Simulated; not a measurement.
**C2H6S4W: density, localisation and related maps**

The calculation's input:

```
crystal:
  periodic: [false, false, false]
  atoms:
    - {symbol: W, position_ang: [-0.102600, -0.040976, -1.687171]}
    - {symbol: S, position_ang: [2.032551, 0.011285, -1.390508]}
    - {symbol: S, position_ang: [-0.669047, -0.112663, -3.755089]}
    - {symbol: S, position_ang: [-1.020212, 1.909661, -0.824017]}
    - {symbol: C, position_ang: [-0.116828, 2.174222, 0.759016]}
    - {symbol: H, position_ang: [-0.282408, 1.334912, 1.460081]}
    - {symbol: H, position_ang: [-0.526980, 3.100839, 1.204327]}
    - {symbol: H, position_ang: [0.965783, 2.290309, 0.560676]}
    - {symbol: S, position_ang: [-0.936044, -1.971556, -0.701827]}
    - {symbol: C, position_ang: [0.027323, -2.137795, 0.859362]}
    - {symbol: H, position_ang: [1.094428, -2.310968, 0.622260]}
    - {symbol: H, position_ang: [-0.393298, -3.008657, 1.397774]}
    - {symbol: H, position_ang: [-0.072658, -1.238603, 1.495116]}
basis:
  gaussian: {orbitals: def2-TZVP, initial_orbitals: start.molden}
hamiltonian: {xc: pbe0, dispersion: d4}
scf: {omitted_lower_state_checks: [starts]}
output: {orbitals: {seedname: orbitals}}
```

Command:

```sh
dft run in.yaml --threads 2 --pin off --events-out ev --progress --plain --max-ram 32768MiB --backend cuda --devices 0, --max-vram 18GiB
```

Geometry: PBE-D4/def2-SVP; core potentials replace the inner electrons of W.

These are results of RKS PBE0-D4/def2-TZVP, not measurements.

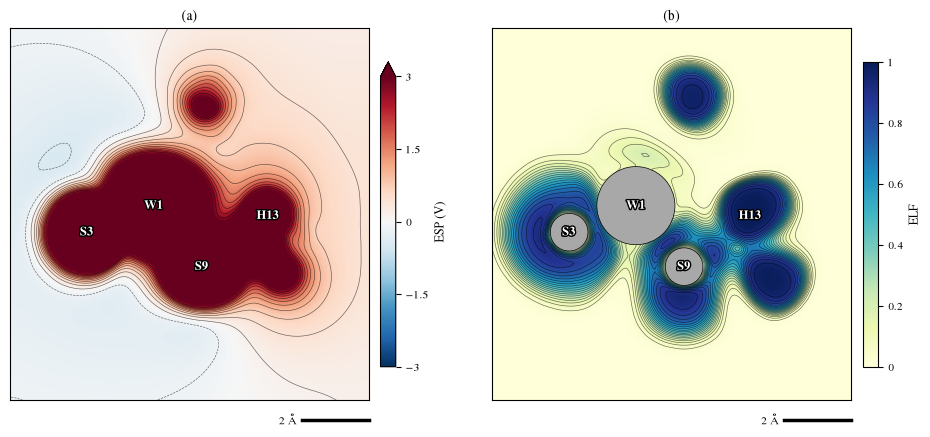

Figure 1. (a) molecular electrostatic potential; (b) ELF on the plane of atoms S3, W1 and S9. Grey discs cover the atomic cores in the ELF map.

**Interpret the plot.**

- The section cuts through W, S and H sites.
- W–S (2.15 Å): the ELF peaks at about 0.75 in the valence shell of S, 0.8 Å from its nucleus, and is about 0.50 at the midpoint.
- W–S (2.32 Å): the ELF peaks at about 0.85 in the valence shell of S, 0.9 Å from its nucleus, and is about 0.55 at the midpoint.
- In this plane, outside the dense part of the molecule, the potential is most negative (−0.5 V) near S3.

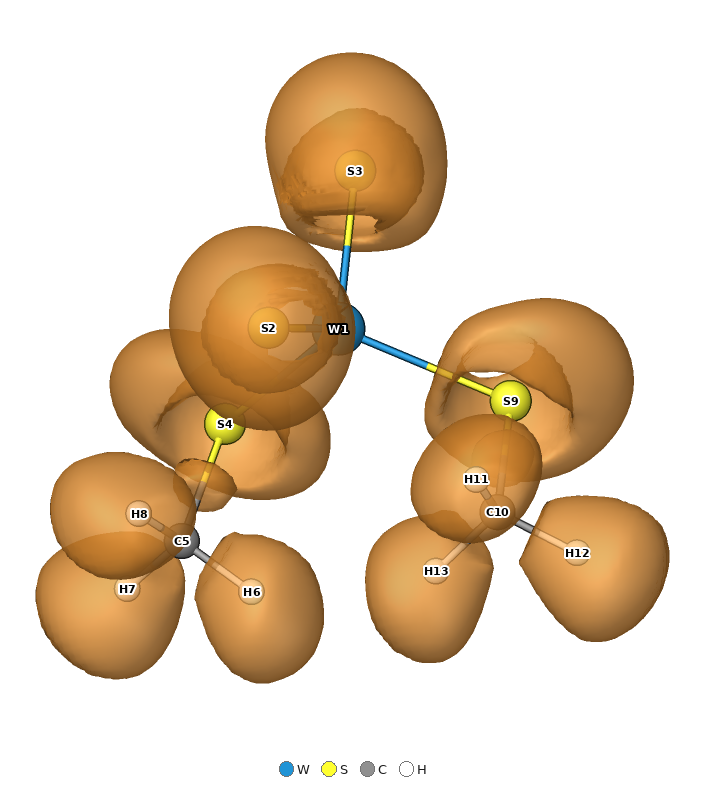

Figure 2. Isosurface of the ELF at 0.8 (orange), seen at a tilt. Only the valence region is drawn (cores and ρ < 0.01 e/Å³ removed).

**Where are the electrons localised?**

The ELF exceeds this value in two regions between bonded C–S atoms (shared pairs), six regions around hydrogen nuclei, two rings or bowls of non-bonding electrons around S and two regions wrapped around S (the valence shell of each).


C–S (1.84 Å): the ELF peaks at about 0.90 between the atoms; a covalent bond.

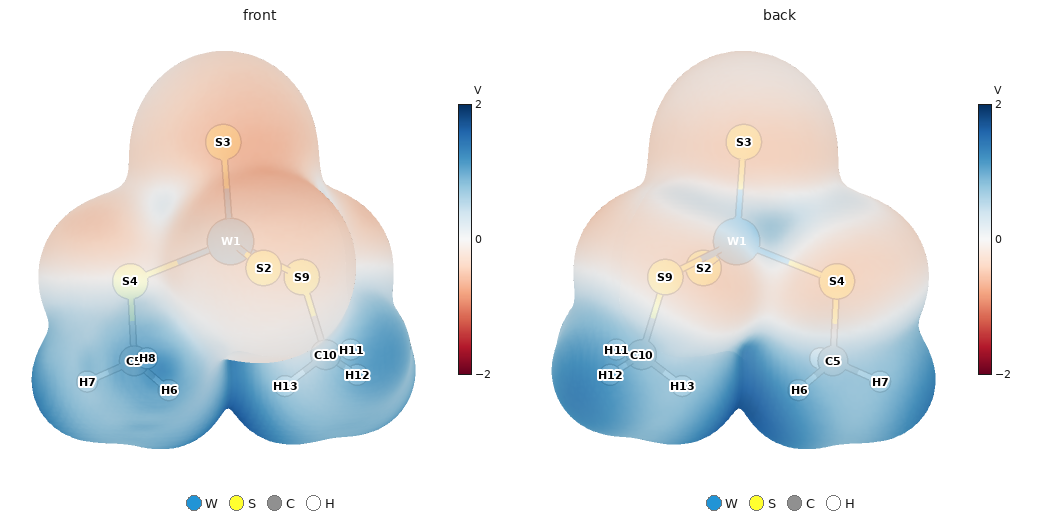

Figure 3. The molecular electrostatic potential painted on the density surface at 0.002 e/bohr³, seen from the front and from behind; red is negative and blue positive.

**Describe the electrostatic potential map.**

The most negative region (about −0.7 V) lies over W1, S2 and S3, the most positive (about +1.6 V) over H6 and H13.

The PBE0-D4/def2-TZVP single point behind this (13 atoms in its input) needed 5 s of wall time on one NVIDIA H100 GPU, with 2 threads of AMD EPYC 7R13. The host and GPU were shared, and the program was a development build.
